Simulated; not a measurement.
# C₂H₉GaN₂: single-point calculation

C₂H₉GaN₂, multiplicity 2, set up with UKS PBE0-DH/def2-TZVPP.

The geometry comes from this level: PBE0-D4/def2-TZVP.

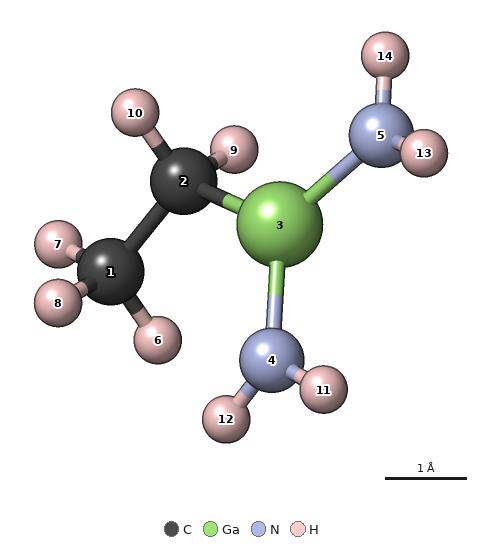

**Figure 1.** The structure (ball-and-stick view, seen at a tilt; atoms are numbered from 1 in the order of the input). Sticks mark near contacts.

### Input
```yaml
crystal:
  periodic: [false, false, false]
  atoms:
    - {symbol: C, position_ang: [-1.292116, 1.465998, 0.738207]}
    - {symbol: C, position_ang: [0.154045, 1.237680, 0.310438]}
    - {symbol: Ga, position_ang: [0.530754, -0.592467, -0.303065]}
    - {symbol: N, position_ang: [-0.757293, -1.881962, -0.238586]}
    - {symbol: N, position_ang: [2.145663, -1.109468, -0.973832]}
    - {symbol: H, position_ang: [-1.990198, 1.278146, -0.082160]}
    - {symbol: H, position_ang: [-1.460111, 2.493248, 1.076023]}
    - {symbol: H, position_ang: [-1.578456, 0.804823, 1.560616]}
    - {symbol: H, position_ang: [0.429755, 1.926211, -0.494832]}
    - {symbol: H, position_ang: [0.837228, 1.463500, 1.135765]}
    - {symbol: H, position_ang: [-0.654197, -2.805262, -0.622455]}
    - {symbol: H, position_ang: [-1.715045, -1.684476, -0.006832]}
    - {symbol: H, position_ang: [2.384039, -2.065164, -1.176055]}
    - {symbol: H, position_ang: [2.965932, -0.530797, -0.923251]}
basis:
  gaussian: {orbitals: def2-TZVPP}
magnetization: {spin_polarized: true, initial_magnetization: 1}
hamiltonian: {xc: {name: PBE0-DH}}
output: {forces: true}
```

Run as:
```bash
dft run in.yaml --threads 4 --pin off --events-out ev --progress --plain --max-ram 10444MiB
```

### Log
```
Error: a molecule whose nuclei and cores have a total charge of 66 cannot have a net charge of 0 together with 1 unpaired electrons
```

### What the run reported

- outcome: refused by the program
- hardware: 4 threads of Arm Neoverse V2, 108 GiB of memory available, shared host

The input was spoiled on purpose: the charge and multiplicity don't fit the number of electrons. The program refused the input: “a molecule whose nuclei and cores have a total charge of 66 cannot have a net charge of 0 together with 1 unpaired electrons”

Run time: the run behind this (14 atoms in its input) lasted 0.05 s of wall time on 4 threads of Arm Neoverse V2. The machine was shared, and the program was a development build.
